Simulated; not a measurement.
**Ti6ClO12: geometry relaxation (part 1 of 5)**

- system: Ti6ClO12 (slab, 19 atoms in the cell)
- method: DFT PBE+D3(BJ), scalar-relativistic, plane waves, PAW, spin-polarised

The structure derives from an entry of the Crystallography Open Database. The input holds or restrains some coordinates.

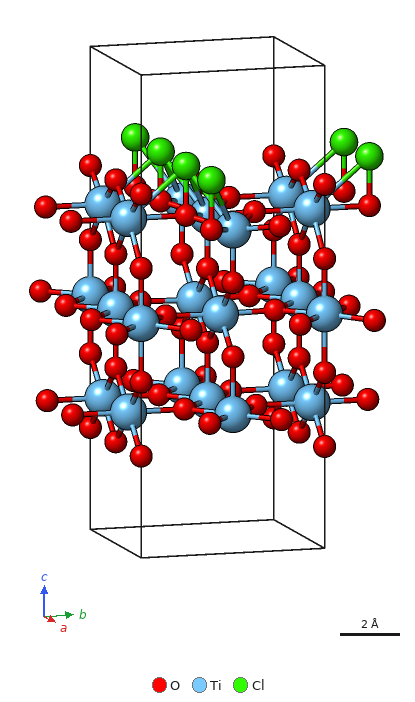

Figure 1. The input geometry (ball-and-stick view of the 2 × 1 repeat of the cell, with the vacuum cut short, seen slightly off an axis; bonded neighbours outside the cell are drawn too).

## Summary

- outcome: converged under the restraints of the input
- electrons treated: 151
- free energy: −22911.9080 eV
- work function, top face: 8.36 eV
- work function, bottom face: 6.85 eV
- Fermi energy: −1.303 eV
- gap on the k-point mesh: none (metallic)
- net moment of the cell: 0.33 μB
- integrated absolute moment: 0.39 μB
- final volume: 540.36 Å³
- work function (upper face): 8.36 eV
- largest force (length of the vector) at the end, held atoms and coordinates included: 2.902 eV/Å
- hardware: 4 threads of Arm Neoverse N1, 54 GiB of memory available, shared host
- wall time: 83 min (CPU time 5.4 h)
- peak memory: 2.4 GiB

Warnings of the run: the exchange-correlation potential is rough where the density is thin.

## Input
```yaml
crystal:
  lattice:
    - [2.9542647289, 0.0, 0.0]
    - [0.0, 6.5169289218, 0.0]
    - [0.0, 0.0, 28.0666474767]
  atoms:
    - { symbol: O, position: [0.0, 0.0, 0.3028505634] }
    - { symbol: Ti, position: [0.0, 0.5, 0.348273134] }
    - { symbol: Ti, position: [0.5, 0.0, 0.348273134] }
    - { symbol: O, position: [0.5, 0.3043772929, 0.348273134] }
    - { symbol: O, position: [0.5, 0.6956227071, 0.348273134] }
    - { symbol: O, position: [0.0, 0.0, 0.3936957046] }
    - { symbol: O, position: [0.0, 0.5, 0.4189479513] }
    - { symbol: Ti, position: [0.0, 0.0, 0.4660505018] }
    - { symbol: Ti, position: [0.5, 0.5, 0.4626308302] }
    - { symbol: O, position: [0.5, 0.7978692211, 0.4640928219] }
    - { symbol: O, position: [0.5, 0.2021307789, 0.4640928219] }
    - { symbol: O, position: [0.0, 0.5, 0.5099799798] }
    - { symbol: O, position: [0.0, 0.0, 0.5336369365] }
    - { symbol: Ti, position: [0.0, 0.5, 0.5749904254] }
    - { symbol: Ti, position: [0.5, 0.0, 0.5862077424] }
    - { symbol: O, position: [0.5, 0.3134592334, 0.5862939985] }
    - { symbol: O, position: [0.5, 0.6865407666, 0.5862939985] }
    - { symbol: O, position: [0.0, 0.0, 0.6247544901] }
    - { symbol: Cl, position: [0.5, 0.3134592334, 0.6468447665], spin: 1.0 }
basis:
  ecutwfc: 420
kpoints:
  mp_grid: { grid: [9, 4, 1] }
hamiltonian:
  xc: pbe
  dispersion: d3bj
scf:
  occupations: { method: gaussian, width: 0.05 }
output:
  forces: true
  eigenvalues: true
  populations: true
  write_density: true
  write_potential: true
  elf: true
  volumetric_format: npy
magnetization:
  spin_polarized: true
relax:
  adjacent_minimum: "off"
  f_tol: 0.03
  max_steps: 70
  constraints: [{ sites: [0, 1, 2, 3, 4, 5, 6] }]
efield:
  axis: 3
  dipole_correction: true
```

Run as:
```bash
dft run input.yaml --threads 4 --pin off --max-ram 10240MiB --backend cpu --events-out ev --progress --plain --runs-dir out
```

## Log
```
Engine: dft, aarch64-unknown-linux-gnu
Pseudopotentials: kind: paw
Pseudopotential: O, paw, valence charge 6, recommended cutoff 420 eV (normal), O.paw
Pseudopotential: Ti, paw, valence charge 12, recommended cutoff 420 eV (normal), Ti.paw
Pseudopotential: Cl, paw, valence charge 7, recommended cutoff 420 eV (normal), Cl.paw
Functional definition: PBE
  parameter kappa = 0.804
  parameter beta = 0.06672455060314922
  exchange = pbe_x(kappa = kappa, mu = beta*pi^2/3)
  correlation = pbe_c(beta = beta)
Crystal: 19 atoms, lattice volume = 540.360 Å³
Basis set: ecut = 420 eV, 10473 PW (Γ), exchange–correlation on 40×90×384 points (8 copies of the dense FFT grid, shifted against one another)
Bands: 95, of which v1, the nominal top of the filled ones, is band 76 counted from 1 (75 counted from 0)
Symmetry: 2 space group operations
k-points: 15 of 36 (time reversal used)
Non-local potential: O, projectors of the file, l = 0: 2, l = 1: 2, l = 2: 1
Non-local potential: Ti, projectors of the file, l = 0: 3, l = 1: 2, l = 2: 3, l = 3: 1
Non-local potential: Cl, projectors of the file, l = 0: 2, l = 1: 2, l = 2: 2
PAW form: soft (Blöchl's): semilocal exchange-correlation on the pseudo side does not see the compensation charge
PAW one-centre angular grid: O, 110 points (default); XC on 64 Gauss nodes
PAW one-centre angular grid: Ti, 590 points (default); XC on 64 Gauss nodes
PAW one-centre angular grid: Cl, 110 points (default); XC on 64 Gauss nodes
Initial density: superposition of atomic densities (neutral atoms: chi_scale 0, normalization atom)
Starting moments: Σ|m| = 1 μB on 1 of 19 sites
Initial wavefunctions: pseudopotential atomic-orbital guess
Functional: x = pbe(κ = 0.804, μ = 0.2195149727645171), c = pbe(β = 0.06672455060314922)
SCF iter   1: F=—  HF=-22937.393386 eV  |F-HF|=—  |Δ(HF+E_count)|=         —  Δρ=7.09e-2 (↑7.09e-2 ↓7.08e-2)  dr2=1.17e2  dr2_m=1.15e-1  M=0.783 μB ∫|m|=0.794 μB  β_m=1.00  ethr=3.10e-3  p=0.000 e·Å  D=2.61e-7 V/Å  ΔV_dip=-0.00 eV  dr2_dipole=1.73e-1  V_vac-E_F(+/−)=6.16/6.16 eV  ⟨swp⟩=7.0  Hψ=11639  notcnv=0
Mixer restart at iter 1: flushing history
efield: sawtooth ramp at fractional position 0.9248 (placed from the atoms, in the widest stretch of the axis that holds none; the zero of the levels goes with the place), width 0.1000; the density the first Hamiltonian is built on has a dipole p = 0.000 e·Å; the dipole correction subtracts the counter field D = 2.61e-7 V/Å, which shifts the + side's vacuum level by -0.00 eV against the − side's; the planar-averaged density in the ramp window peaks in size at 1.4e-6 e/Å³
preconditioner: auto → LDOS  [metal: Δε(μ)=0.038 eV  Ē_g=12.711 eV  σ=0.050 eV  W_gap=0.36  n_scr=80 (ndim 8)  ℏωp=16.2 eV  f_vac=0.582  D(μ)=3.93/eV (n_scr^D=20)]
spin=Collinear: LDOS preconditioning applied to the charge; magnetization (m = ρ↑ − ρ↓) channel mixes plain (no charge-response kernel on spin).
SCF iter   2: F=—  HF=-22912.443305 eV  |F-HF|=—  |Δ(HF+E_count)|=    2.50e1  Δρ=3.12e-2 (↑3.12e-2 ↓3.11e-2)  dr2=2.65e1  dr2_m=4.00e-2  M=0.781 μB ∫|m|=0.793 μB  β_m=0.30  ethr=3.10e-3  p=0.146 e·Å  D=4.90e-2 V/Å  ΔV_dip=-1.38 eV  dr2_dipole=2.76e-4  V_vac-E_F(+/−)=6.51/7.88 eV  ⟨swp⟩=4.0  Hψ=7493  notcnv=0  defer=368
density mixer auto → msr1: a metal under ldos (density of states about μ 1.12 of a free-electron gas's, 80 screened modes)
SCF iter   3: F=—  HF=-22910.576863 eV  |F-HF|=—  |Δ(HF+E_count)|=    1.87e0  Δρ=1.96e-2 (↑1.96e-2 ↓1.96e-2)  dr2=1.03e1  dr2_m=2.33e-2  M=0.714 μB ∫|m|=0.731 μB  β_m=0.27  ethr=3.10e-3  p=-0.085 e·Å  D=-2.84e-2 V/Å  ΔV_dip=0.80 eV  dr2_dipole=7.23e-1  V_vac-E_F(+/−)=6.10/5.31 eV  ⟨swp⟩=3.5  Hψ=5429  notcnv=0  defer=328
SCF iter   4: F=—  HF=-22909.095587 eV  |F-HF|=—  |Δ(HF+E_count)|=    1.48e0  Δρ=1.07e-2 (↑1.07e-2 ↓1.05e-2)  dr2=2.42e0  dr2_m=2.36e-2  M=0.751 μB ∫|m|=0.771 μB  β_m=0.40  ethr=3.10e-3  p=0.025 e·Å  D=8.26e-3 V/Å  ΔV_dip=-0.23 eV  dr2_dipole=2.20e-1  V_vac-E_F(+/−)=5.98/6.21 eV  ⟨swp⟩=2.0  Hψ=4745  notcnv=0  defer=350
SCF iter   5: F=—  HF=-22908.988806 eV  |F-HF|=—  |Δ(HF+E_count)|=   1.07e-1  Δρ=6.67e-3 (↑6.67e-3 ↓6.13e-3)  dr2=1.19e0  dr2_m=1.46e-2  M=0.852 μB ∫|m|=0.885 μB  β_m=0.39  ethr=1.60e-3  p=0.065 e·Å  D=2.16e-2 V/Å  ΔV_dip=-0.61 eV  dr2_dipole=9.05e-2  V_vac-E_F(+/−)=5.63/6.24 eV  ⟨swp⟩=2.0  Hψ=3748  notcnv=0  defer=353
SCF iter   6: F=—  HF=-22908.931913 eV  |F-HF|=—  |Δ(HF+E_count)|=   5.69e-2  Δρ=3.54e-3 (↑3.54e-3 ↓2.87e-3)  dr2=3.76e-1  dr2_m=5.56e-3  M=0.922 μB ∫|m|=0.964 μB  β_m=0.41  ethr=7.88e-4  p=0.087 e·Å  D=2.90e-2 V/Å  ΔV_dip=-0.81 eV  dr2_dipole=1.18e-2  V_vac-E_F(+/−)=5.35/6.16 eV  ⟨swp⟩=2.5  Hψ=3946  notcnv=0  defer=336
SCF iter   7: F=—  HF=-22908.923048 eV  |F-HF|=—  |Δ(HF+E_count)|=         —  Δρ=2.63e-3 (↑2.63e-3 ↓2.07e-3)  dr2=1.26e-1  dr2_m=3.35e-3  M=0.969 μB ∫|m|=1.023 μB  β_m=0.41  ethr=2.49e-4  p=0.084 e·Å  D=2.81e-2 V/Å  ΔV_dip=-0.79 eV  dr2_dipole=6.83e-3  V_vac-E_F(+/−)=5.12/5.90 eV  ⟨swp⟩=2.4  Hψ=4587  notcnv=0  defer=333
SCF iter   8: F=—  HF=-22908.915322 eV  |F-HF|=—  |Δ(HF+E_count)|=         —  Δρ=1.60e-3 (↑1.60e-3 ↓1.04e-3)  dr2=2.75e-2  dr2_m=2.68e-3  M=0.997 μB ∫|m|=1.065 μB  β_m=0.41  ethr=8.35e-5  p=0.103 e·Å  D=3.46e-2 V/Å  ΔV_dip=-0.97 eV  dr2_dipole=2.14e-3  V_vac-E_F(+/−)=4.99/5.96 eV  ⟨swp⟩=2.0  Hψ=4268  notcnv=0  defer=333
SCF iter   9: F=—  HF=-22908.915308 eV  |F-HF|=—  |Δ(HF+E_count)|=   1.39e-5  Δρ=1.13e-3 (↑1.13e-3 ↓7.48e-4)  dr2=1.06e-2  dr2_m=1.45e-3  M=0.998 μB ∫|m|=1.073 μB  β_m=0.54  ethr=1.82e-5  p=0.114 e·Å  D=3.80e-2 V/Å  ΔV_dip=-1.07 eV  dr2_dipole=5.27e-4  V_vac-E_F(+/−)=4.90/5.96 eV  ⟨swp⟩=2.0  Hψ=4120  notcnv=0  defer=333
SCF iter  10: F=—  HF=-22908.916034 eV  |F-HF|=—  |Δ(HF+E_count)|=         —  Δρ=7.06e-4 (↑7.06e-4 ↓6.09e-4)  dr2=8.60e-3  dr2_m=3.05e-4  M=0.999 μB ∫|m|=1.081 μB  β_m=0.54  ethr=7.05e-6  p=0.122 e·Å  D=4.08e-2 V/Å  ΔV_dip=-1.15 eV  dr2_dipole=3.99e-4  V_vac-E_F(+/−)=4.83/5.98 eV  ⟨swp⟩=2.1  Hψ=4426  notcnv=0  defer=333
SCF iter  11: F=—  HF=-22908.918143 eV  |F-HF|=—  |Δ(HF+E_count)|=   2.11e-3  Δρ=2.22e-4 (↑2.22e-4 ↓1.36e-4)  dr2=4.74e-4  dr2_m=5.73e-5  M=1.000 μB ∫|m|=1.087 μB  β_m=0.55  ethr=5.70e-6  p=0.130 e·Å  D=4.34e-2 V/Å  ΔV_dip=-1.22 eV  dr2_dipole=1.71e-6  V_vac-E_F(+/−)=4.77/5.98 eV  ⟨swp⟩=2.0  Hψ=4346  notcnv=0  defer=334
SCF iter  12: F=—  HF=-22908.918271 eV  |F-HF|=—  |Δ(HF+E_count)|=   1.27e-4  Δρ=9.44e-5 (↑9.44e-5 ↓7.31e-5)  dr2=1.11e-4  dr2_m=1.15e-5  M=1.000 μB ∫|m|=1.087 μB  β_m=0.58  ethr=3.14e-7  p=0.130 e·Å  D=4.36e-2 V/Å  ΔV_dip=-1.22 eV  dr2_dipole=1.02e-5  V_vac-E_F(+/−)=4.76/5.99 eV  ⟨swp⟩=2.9  Hψ=4694  notcnv=0  defer=334
SCF iter  13: F=—  HF=-22908.918342 eV  |F-HF|=—  |Δ(HF+E_count)|=   7.16e-5  Δρ=5.71e-5 (↑5.71e-5 ↓5.38e-5)  dr2=7.17e-5  dr2_m=9.46e-7  M=1.000 μB ∫|m|=1.087 μB  β_m=0.48  ethr=7.33e-8  p=0.130 e·Å  D=4.34e-2 V/Å  ΔV_dip=-1.22 eV  dr2_dipole=1.10e-6  V_vac-E_F(+/−)=4.77/5.99 eV  ⟨swp⟩=2.4  Hψ=4534  notcnv=0  defer=334
SCF iter  14: F=—  HF=-22908.918363 eV  |F-HF|=—  |Δ(HF+E_count)|=   2.07e-5  Δρ=2.08e-5 (↑2.05e-5 ↓2.08e-5)  dr2=8.31e-6  dr2_m=2.90e-7  M=1.000 μB ∫|m|=1.087 μB  β_m=0.51  ethr=4.75e-8  p=0.129 e·Å  D=4.34e-2 V/Å  ΔV_dip=-1.22 eV  dr2_dipole=7.39e-7  V_vac-E_F(+/−)=4.77/5.99 eV  ⟨swp⟩=2.0  Hψ=4264  notcnv=0  defer=334
SCF iter  15: F=—  HF=-22908.918367 eV  |F-HF|=—  |Δ(HF+E_count)|=   3.98e-6  Δρ=1.65e-5 (↑1.65e-5 ↓1.08e-5)  dr2=3.08e-6  dr2_m=3.10e-7  M=1.000 μB ∫|m|=1.087 μB  β_m=0.56  ethr=5.50e-9  p=0.129 e·Å  D=4.33e-2 V/Å  ΔV_dip=-1.22 eV  dr2_dipole=1.79e-7  V_vac-E_F(+/−)=4.77/5.99 eV  ⟨swp⟩=19.8  Hψ=29447  notcnv=0
SCF iter  16: F=-22908.918371 eV  HF=-22908.918372 eV  |F-HF|=3.05e-7  |Δ(HF+E_count)|=   4.71e-6  Δρ=6.54e-6 (↑6.54e-6 ↓6.25e-6)  dr2=8.88e-7  dr2_m=1.88e-8  M=1.000 μB ∫|m|=1.087 μB  ethr=2.04e-9  p=0.129 e·Å  D=4.33e-2 V/Å  ΔV_dip=-1.22 eV  dr2_dipole=5.70e-9  V_vac-E_F(+/−)=4.77/5.99 eV  ⟨swp⟩=11.9  Hψ=22152  notcnv=0
SCF 1 converged in 16 iterations: F = -22908.918371 eV  dr2 = 8.88e-7
  greatest PAW one-centre occupation: 0.999 electrons in one spin orbital (limit 2), on the Ti atom at site 8 (counted from 0), in its partial waves of l = 0
relax step   1: F+E_penalty+E_count = -22908.91837145 eV  Δ(F+E_penalty+E_count) = +0.000e0 eV  max|allowed force component| = 6.056e0 eV/Å  Δτ_max = 0.0000 Å  (16 SCF iters, dr2 threshold 2.25e-5 eV, accepted)
Initial density: handed on by an earlier stage of this run
Starting moments: Σ|m| = 1 μB on 1 of 19 sites; this step starts from the density that it was given
Initial wavefunctions: those handed on with the density
iter 1 solved again at ethr=9.57e-4 eV; its pass at ethr=3.10e-3 eV (dr2=1.44e0 eV) is discarded
```
